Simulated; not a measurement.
Geometry relaxation, with input and output: C₂H₇OSi

- system: C₂H₇OSi, multiplicity 2
- method: wB97X-V/def2-SVP, UKS

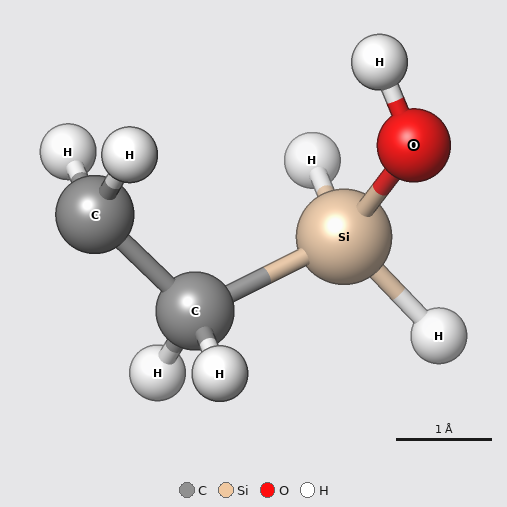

*The structure as given in the input (ball-and-stick view, seen at a tilt).*

Bond lengths as drawn: C–C 1.53 Å, C–H 1.09 to 1.10 Å, C–Si 1.87 Å, H–O 0.96 Å, H–Si 1.48 to 1.49 Å and O–Si 1.65 Å.

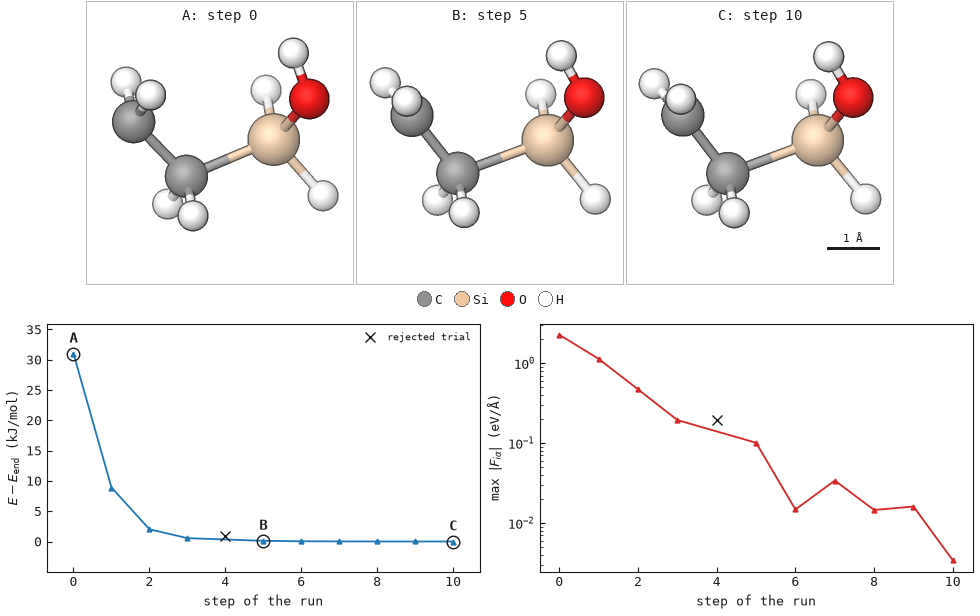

*Frames of the relaxation (ball-and-stick view, seen at a tilt) above the curves, on which the letters mark them (the first geometry is step 0 here and step 1 in the log).*

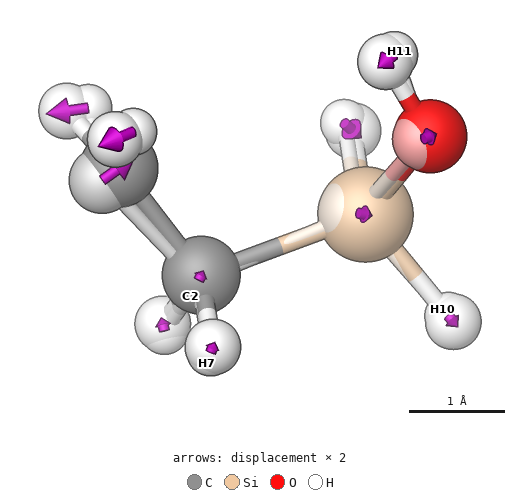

*Start (faint) and end (solid) with the displacements as pink arrows, magnified 2 times (ball-and-stick view, seen at a tilt). The two geometries are laid on each other by the best rigid fit.*

Over 10 geometry steps the energy falls by 31.0 kJ/mol. The largest force component goes from 2.3 to 0.0034 eV/Å. The line search rejected the trial step at point 4 (counted from 0) and went back. The largest move after the best rigid fit is that of H6, 0.24 Å. By element the largest moves are H 0.24 Å, C 0.22 Å, O 0.09 Å, Si 0.09 Å. Among the contacts that change: C1–C2 1.526 → 1.485 Å, C2–Si3 1.868 → 1.898 Å, Si3–O4 1.653 → 1.669 Å, C2–H7 1.096 → 1.105 Å. Among the angles that change: H5–C1–H6 107.5° → 117.9°, C2–C1–H5 111.5° → 121.0°, C1–C2–Si3 113.6° → 110.2°. (Atoms are counted from 1 in the order of the input.)

The input and output of the run follow.

The input:
```yaml
basis:
  gaussian: {orbitals: def2-SVP}
crystal:
  periodic: [false, false, false]
  atoms:
    - {symbol: C, position_ang: [-1.462000, -0.315100, -0.130400]}
    - {symbol: C, position_ang: [-0.193100, -0.595200, 0.670600]}
    - {symbol: Si, position_ang: [1.348100, 0.138200, -0.088600]}
    - {symbol: O, position_ang: [1.258000, 1.782700, -0.229600]}
    - {symbol: H, position_ang: [-1.384700, -0.701300, -1.150800]}
    - {symbol: H, position_ang: [-1.659100, 0.758300, -0.198700]}
    - {symbol: H, position_ang: [-0.292100, -0.210900, 1.691700]}
    - {symbol: H, position_ang: [-0.031100, -1.675800, 0.767200]}
    - {symbol: H, position_ang: [1.555800, -0.473500, -1.435500]}
    - {symbol: H, position_ang: [2.530600, -0.124900, 0.769100]}
    - {symbol: H, position_ang: [0.748100, 2.137600, -0.957900]}
total_charge: 0
magnetization: {spin_polarized: true, initial_magnetization: 1}
hamiltonian: {xc: {name: wB97X-V}}
relax: {}
```

Launch command:
```bash
dft run input.yaml --threads 1 --pin off --max-ram 3480MiB --events-out events.jsonl --progress --plain --runs-dir runs
```

Log:
```
The last accepted step is kept in runs//last_step.txt (removed where the run ends without a failure and the disk answers)
Functional definition: wB97X-V
  name "wB97X-V"
  parameter omega = 0.3/bohr
  parameter cx = 0.167
  parameter cx1 = 0.603
  parameter cx2 = 1.194
  parameter css0 = 0.556
  parameter css1 = -0.257
  parameter cos0 = 1.219
  parameter cos1 = -1.850
  parameter b = 6.0
  parameter c = 0.01
  exchange = spin_sum(e_x_unif_sr(omega)*poly(b97_u_x, 1 - cx, cx1, cx2)) + cx*exact_x_sr(omega) + exact_x_lr(omega)
  correlation = spin_sum(e_c_pw_same_spin*poly(b97_u_same, css0, css1))
      + integral(e_c_pw_opposite_spin*poly(b97_u_opposite, cos0, cos1)) + vv10(b, c)
1023 factors; integrals over basis functions are off by at most 4.5e-4 eV
356 factors; integrals over basis functions are off by at most 3.9e-7 eV
mean field evaluation 1: about -12099.2518 eV, gradient 3.3e1 eV
mean field evaluation 2: about -12100.1352 eV, gradient 3.1e1 eV
mean field evaluation 4: about -12103.6367 eV, gradient 1.3e0 eV
mean field evaluation 8: about -12103.6647 eV, gradient 4.7e-2 eV
mean field evaluation 16: about -12103.6647 eV, gradient 3.3e-5 eV
mean field -12103.66470255 eV, -444.8014736603 hartree, gradient 1.0e-5 eV, S^2 0.753123; 0 other end points of the search recorded, 0 dependent functions left out
the calculation of the forces begins
reference -12103.66470096 eV, -444.8014736018 hartree; 21, 20 occupied and 74, 75 virtual orbitals, 1023 factors
relax step   1: F+E_penalty+E_count = -12103.66470255 eV  Δ(F+E_penalty+E_count) = +0.000e0 eV  max|allowed force component| = 2.267e0 eV/Å  Δτ_max = 0.0000 Å  (29 SCF iters, accepted)
these checks for a lower state are left out or cut short: starts, cluster_reference, orbital_swaps, neighbouring_geometries, increment
1023 factors; integrals over basis functions are off by at most 4.8e-4 eV
356 factors; integrals over basis functions are off by at most 4.0e-7 eV
mean field -12103.89385997 eV, -444.8098950401 hartree, gradient 2.1e-5 eV, S^2 0.753991; 0 other end points of the search recorded, 0 dependent functions left out
[... from here on the field's lines of each further geometry are left out, up to the last ...]
relax step   2: F+E_penalty+E_count = -12103.89385997 eV  Δ(F+E_penalty+E_count) = -2.292e-1 eV  max|allowed force component| = 1.132e0 eV/Å  Δτ_max = 0.1749 Å  (31 SCF iters, accepted)
relax step   3: F+E_penalty+E_count = -12103.96525701 eV  Δ(F+E_penalty+E_count) = -7.140e-2 eV  max|allowed force component| = 4.702e-1 eV/Å  Δτ_max = 0.0631 Å  (28 SCF iters, accepted)
relax step   4: F+E_penalty+E_count = -12103.98050342 eV  Δ(F+E_penalty+E_count) = -1.525e-2 eV  max|allowed force component| = 1.942e-1 eV/Å  Δτ_max = 0.2000 Å  (32 SCF iters, accepted)
relax step   5: F+E_penalty+E_count = -12103.97595375 eV  Δ(F+E_penalty+E_count) = +4.550e-3 eV  max|allowed force component| = 1.965e-1 eV/Å  Δτ_max = 0.1363 Å  (31 SCF iters, rejected (line search))
relax step   6: F+E_penalty+E_count = -12103.98504770 eV  Δ(F+E_penalty+E_count) = -4.544e-3 eV  max|allowed force component| = 1.010e-1 eV/Å  Δτ_max = 0.0678 Å  (29 SCF iters, accepted)
relax step   7: F+E_penalty+E_count = -12103.98582190 eV  Δ(F+E_penalty+E_count) = -7.742e-4 eV  max|allowed force component| = 1.477e-2 eV/Å  Δτ_max = 0.0388 Å  (28 SCF iters, accepted)
relax step   8: F+E_penalty+E_count = -12103.98604539 eV  Δ(F+E_penalty+E_count) = -2.235e-4 eV  max|allowed force component| = 3.402e-2 eV/Å  Δτ_max = 0.0245 Å  (29 SCF iters, accepted)
relax step   9: F+E_penalty+E_count = -12103.98617874 eV  Δ(F+E_penalty+E_count) = -1.333e-4 eV  max|allowed force component| = 1.457e-2 eV/Å  Δτ_max = 0.0190 Å  (27 SCF iters, accepted)
relax step  10: F+E_penalty+E_count = -12103.98620915 eV  Δ(F+E_penalty+E_count) = -3.041e-5 eV  max|allowed force component| = 1.609e-2 eV/Å  Δτ_max = 0.0087 Å  (26 SCF iters, accepted)
the calculation of the forces begins
reference -12103.98623327 eV, -444.8132896960 hartree; 21, 20 occupied and 74, 75 virtual orbitals, 1023 factors
relax step  11: F+E_penalty+E_count = -12103.98623492 eV  Δ(F+E_penalty+E_count) = -2.577e-5 eV  max|allowed force component| = 3.418e-3 eV/Å  Δτ_max = 0.0070 Å  (26 SCF iters, accepted)
1023 factors; integrals over basis functions are off by at most 4.2e-4 eV
356 factors; integrals over basis functions are off by at most 3.9e-7 eV
mean field evaluation 96: about -12103.9862 eV, gradient 6.6e-6 eV
mean field -12103.98623492 eV, -444.8132897568 hartree, gradient 1.8e-5 eV, S^2 0.754124; 1 other end points of the search recorded, 0 dependent functions left out
the calculation of the forces begins
reference -12103.98623327 eV, -444.8132896960 hartree; 21, 20 occupied and 74, 75 virtual orbitals, 1023 factors
Total energy: -12103.98623327 eV, -444.8132896960 hartree
Atom 0 at    -1.322040    -0.192638    -0.246099 Å, force    -0.000616    -0.003418    -0.002837 eV/Å
Atom 1 at    -0.175164    -0.568812     0.619073 Å, force    -0.001961    -0.000268     0.000979 eV/Å
Atom 2 at     1.439787     0.131263    -0.091912 Å, force    -0.000927     0.000340     0.001936 eV/Å
Atom 3 at     1.340401     1.787276    -0.273516 Å, force     0.001285     0.001675    -0.001246 eV/Å
Atom 4 at    -1.592087    -0.796492    -1.118470 Å, force     0.000870     0.001481     0.002666 eV/Å
Atom 5 at    -1.868918     0.740997    -0.079907 Å, force     0.000171     0.001344     0.000844 eV/Å
Atom 6 at    -0.286178    -0.170748     1.643936 Å, force    -0.000977     0.000471     0.000752 eV/Å
Atom 7 at    -0.054344    -1.666077     0.693398 Å, force     0.000712    -0.000667    -0.001066 eV/Å
Atom 8 at     1.699394    -0.544351    -1.401619 Å, force     0.001167    -0.000856    -0.002678 eV/Å
Atom 9 at     2.578239    -0.108513     0.836913 Å, force     0.000525    -0.000106     0.000520 eV/Å
Atom 10 at     0.659408     2.108197    -0.874697 Å, force    -0.000249     0.000004     0.000129 eV/Å
Dipole moment:    -0.247162    -0.084009    -0.104320 e Å
```

Trajectory as extended XYZ (Å, eV, eV/Å), 11 frames, from step=1 to step=11:
```
11
Properties=species:S:1:pos:R:3:forces:R:3 step=1 energy=-12103.66470
C    -1.4620   -0.3151   -0.1304    2.2667   0.6372  -0.3240
C    -0.1931   -0.5952    0.6706   -1.4121  -0.2803   0.0299
Si    1.3481    0.1382   -0.0886    0.3282  -0.2464  -0.2088
O     1.2580    1.7827   -0.2296    0.0507   0.4497   0.1441
H    -1.3847   -0.7013   -1.1508   -0.5742  -0.6408  -0.1936
H    -1.6591    0.7583   -0.1987   -0.7194   0.2609   0.3914
H    -0.2921   -0.2109    1.6917    0.0538   0.1829   0.3324
H    -0.0311   -1.6758    0.7672    0.1487  -0.3500  -0.0041
H     1.5558   -0.4735   -1.4355   -0.0087  -0.0767  -0.0709
H     2.5306   -0.1249    0.7691    0.0078  -0.0768   0.0967
H     0.7481    2.1376   -0.9579   -0.1415   0.1403  -0.1930
11
Properties=species:S:1:pos:R:3:forces:R:3 step=2 energy=-12103.89386
C    -1.3737   -0.2664   -0.1833    0.0830   0.4168  -0.9352
C    -0.1704   -0.5932    0.6714   -0.8232   0.0580  -0.3348
Si    1.3827    0.1434   -0.0872    0.2255  -0.1608  -0.0598
O     1.2883    1.7966   -0.2188    0.0293   0.2229   0.0232
H    -1.5283   -0.7985   -1.1739    0.1742   0.3448   1.1319
H    -1.8035    0.7766   -0.1734    0.3570  -0.9165   0.2251
H    -0.2748   -0.1949    1.6952   -0.0362   0.0612   0.0244
H    -0.0111   -1.6828    0.7606   -0.0282  -0.0506  -0.0454
H     1.5872   -0.4792   -1.4339    0.0138  -0.0023   0.0106
H     2.5437   -0.1405    0.7991    0.0512   0.0118  -0.0061
H     0.7784    2.1590   -0.9486   -0.0464   0.0148  -0.0340
11
Properties=species:S:1:pos:R:3:forces:R:3 step=3 energy=-12103.96526
C    -1.3492   -0.2481   -0.2110   -0.1303   0.2127  -0.4006
C    -0.1779   -0.5834    0.6519   -0.3559  -0.0100  -0.0839
Si    1.3996    0.1450   -0.0844    0.1390  -0.0967  -0.0696
O     1.3097    1.8013   -0.2193    0.0276   0.1455   0.0215
H    -1.5584   -0.8274   -1.1355    0.1015   0.1896   0.4702
H    -1.8405    0.7441   -0.1338    0.2067  -0.4378   0.0530
H    -0.2985   -0.1817    1.6739    0.0145   0.0213   0.0079
H    -0.0334   -1.6764    0.7382    0.0144  -0.0120  -0.0119
H     1.6121   -0.4790   -1.4290    0.0105  -0.0088   0.0077
H     2.5632   -0.1379    0.8006    0.0059   0.0094   0.0117
H     0.7919    2.1636   -0.9446   -0.0338  -0.0132  -0.0060
11
Properties=species:S:1:pos:R:3:forces:R:3 step=4 energy=-12103.98050
C    -1.3325   -0.1973   -0.2491   -0.1713   0.1942   0.1019
C    -0.1829   -0.5551    0.6185    0.1645   0.0800  -0.0926
Si    1.4446    0.1298   -0.0964   -0.1146   0.1009   0.1159
O     1.3710    1.7903   -0.2673   -0.1334   0.0283  -0.1752
H    -1.5635   -0.7779   -1.1471    0.0075  -0.0228  -0.0261
H    -1.9780    0.6626   -0.0137    0.1522  -0.1482  -0.0632
H    -0.2860   -0.1456    1.6391   -0.0358  -0.0316  -0.0067
H    -0.0503   -1.6498    0.6968   -0.0058  -0.0692   0.0430
H     1.6956   -0.5383   -1.4096    0.0142  -0.0242  -0.0201
H     2.5730   -0.1233    0.8438   -0.0161  -0.0247  -0.0385
H     0.7275    2.1249   -0.9080    0.1386  -0.0827   0.1616
11
Properties=species:S:1:pos:R:3:forces:R:3 step=5 energy=-12103.97595 accepted=F
C    -1.3327   -0.1875   -0.2330    0.0549  -0.1324  -0.0272
C    -0.1742   -0.5801    0.6090   -0.0998   0.1209   0.0076
Si    1.4334    0.1437   -0.0897    0.1965  -0.0425  -0.0899
O     1.3811    1.7947   -0.3392   -0.1015  -0.0884   0.1602
H    -1.6195   -0.7805   -1.1065   -0.0116  -0.0009  -0.0238
H    -1.8717    0.7421   -0.0445   -0.0726   0.1150   0.0224
H    -0.2847   -0.2215    1.6475    0.0047   0.0320   0.0307
H    -0.0425   -1.6777    0.6495    0.0306   0.0044  -0.0299
H     1.7263   -0.5623   -1.3784   -0.0109  -0.0154   0.0403
H     2.5374   -0.0754    0.8839    0.0476  -0.0046  -0.0258
H     0.6657    2.1246   -0.8916   -0.0377   0.0120  -0.0645
11
Properties=species:S:1:pos:R:3:forces:R:3 step=6 energy=-12103.98505
C    -1.3355   -0.2035   -0.2418   -0.0564   0.1010   0.0132
C    -0.1799   -0.5611    0.6195    0.0246   0.0087  -0.0019
Si    1.4376    0.1351   -0.0911   -0.0024   0.0168  -0.0153
O     1.3612    1.7928   -0.2732    0.0066  -0.0231   0.0158
H    -1.5733   -0.7871   -1.1372    0.0033  -0.0071   0.0065
H    -1.9295    0.6982   -0.0449    0.0678  -0.0818  -0.0226
H    -0.2918   -0.1620    1.6436   -0.0087  -0.0068   0.0023
H    -0.0454   -1.6571    0.6966   -0.0025  -0.0080   0.0071
H     1.6924   -0.5395   -1.4025   -0.0045  -0.0033  -0.0073
H     2.5745   -0.1212    0.8360   -0.0142   0.0054   0.0039
H     0.7080    2.1254   -0.8980   -0.0136  -0.0018  -0.0017
11
Properties=species:S:1:pos:R:3:forces:R:3 step=7 energy=-12103.98582
C    -1.3324   -0.2026   -0.2430    0.0142   0.0029   0.0010
C    -0.1783   -0.5621    0.6199    0.0006  -0.0148  -0.0064
Si    1.4373    0.1354   -0.0929   -0.0063  -0.0058   0.0045
O     1.3578    1.7927   -0.2704   -0.0059   0.0044  -0.0024
H    -1.5848   -0.8017   -1.1238   -0.0026  -0.0014  -0.0012
H    -1.9021    0.7152   -0.0665    0.0010   0.0044  -0.0022
H    -0.2932   -0.1661    1.6449    0.0080   0.0089  -0.0009
H    -0.0448   -1.6584    0.6962   -0.0068  -0.0004  -0.0003
H     1.6898   -0.5378   -1.4060   -0.0025   0.0029   0.0056
H     2.5729   -0.1201    0.8354    0.0018   0.0022  -0.0019
H     0.6963    2.1256   -0.8866   -0.0016  -0.0033   0.0041
11
Properties=species:S:1:pos:R:3:forces:R:3 step=8 energy=-12103.98604
C    -1.3277   -0.1977   -0.2434    0.0073   0.0051   0.0090
C    -0.1770   -0.5675    0.6196    0.0000  -0.0077  -0.0054
Si    1.4373    0.1336   -0.0908   -0.0083   0.0340  -0.0183
O     1.3468    1.7909   -0.2732    0.0098  -0.0257   0.0163
H    -1.5900   -0.7988   -1.1199   -0.0018   0.0003   0.0004
H    -1.8833    0.7298   -0.0723    0.0009   0.0007  -0.0024
H    -0.2872   -0.1735    1.6460   -0.0099   0.0066   0.0010
H    -0.0501   -1.6645    0.6913    0.0013  -0.0021   0.0017
H     1.6942   -0.5410   -1.4018    0.0043  -0.0012  -0.0011
H     2.5735   -0.1119    0.8391    0.0025   0.0026  -0.0006
H     0.6821    2.1206   -0.8875   -0.0060  -0.0126  -0.0008
11
Properties=species:S:1:pos:R:3:forces:R:3 step=9 energy=-12103.98618
C    -1.3247   -0.1953   -0.2448    0.0035  -0.0058   0.0008
C    -0.1765   -0.5694    0.6193    0.0016  -0.0050   0.0005
Si    1.4377    0.1323   -0.0915    0.0085   0.0146  -0.0082
O     1.3424    1.7888   -0.2721   -0.0031   0.0010   0.0024
H    -1.5957   -0.8022   -1.1147   -0.0035   0.0043  -0.0012
H    -1.8697    0.7398   -0.0810   -0.0018   0.0007  -0.0014
H    -0.2875   -0.1733    1.6449   -0.0001   0.0028  -0.0005
H    -0.0528   -1.6666    0.6921   -0.0017   0.0033  -0.0002
H     1.6989   -0.5414   -1.4021   -0.0052  -0.0021  -0.0002
H     2.5761   -0.1091    0.8368   -0.0002  -0.0018   0.0044
H     0.6702    2.1163   -0.8796    0.0020  -0.0120   0.0037
11
Properties=species:S:1:pos:R:3:forces:R:3 step=10 energy=-12103.98621
C    -1.3229   -0.1945   -0.2458    0.0024  -0.0038  -0.0029
C    -0.1753   -0.5695    0.6189   -0.0012   0.0015   0.0070
Si    1.4392    0.1320   -0.0919   -0.0086  -0.0110  -0.0001
O     1.3407    1.7878   -0.2715    0.0022   0.0161  -0.0019
H    -1.5955   -0.8015   -1.1150   -0.0018   0.0018  -0.0011
H    -1.8654    0.7424   -0.0838   -0.0016   0.0002   0.0001
H    -0.2869   -0.1711    1.6436    0.0024  -0.0015   0.0001
H    -0.0531   -1.6666    0.6935   -0.0015   0.0024  -0.0010
H     1.6967   -0.5425   -1.4029    0.0055   0.0017   0.0019
H     2.5772   -0.1090    0.8373    0.0012  -0.0007  -0.0036
H     0.6637    2.1126   -0.8752    0.0010  -0.0065   0.0015
11
Properties=species:S:1:pos:R:3:forces:R:3 step=11 energy=-12103.98624
C    -1.3220   -0.1926   -0.2461   -0.0006  -0.0034  -0.0028
C    -0.1752   -0.5688    0.6191   -0.0020  -0.0003   0.0010
Si    1.4398    0.1313   -0.0919   -0.0009   0.0003   0.0019
O     1.3404    1.7873   -0.2735    0.0013   0.0017  -0.0012
H    -1.5921   -0.7965   -1.1185    0.0009   0.0015   0.0027
H    -1.8689    0.7410   -0.0799    0.0002   0.0013   0.0008
H    -0.2862   -0.1707    1.6439   -0.0010   0.0005   0.0008
H    -0.0543   -1.6661    0.6934    0.0007  -0.0007  -0.0011
H     1.6994   -0.5444   -1.4016    0.0012  -0.0009  -0.0027
H     2.5782   -0.1085    0.8369    0.0005  -0.0001   0.0005
H     0.6594    2.1082   -0.8747   -0.0002   0.0000   0.0001
```

Key numbers:

```csv
quantity,value
outcome,converged
total energy,−444.813290 hartree
basis functions,95
largest force,0.004 eV/Å
⟨S²⟩,0.754
SCF solution under orbital rotations,stable
dipole moment,1.35 D
hardware,"1 thread of Arm Neoverse V1, 24 GiB of memory available, shared host"
wall time,3.5 min
peak memory,0.41 GiB
```
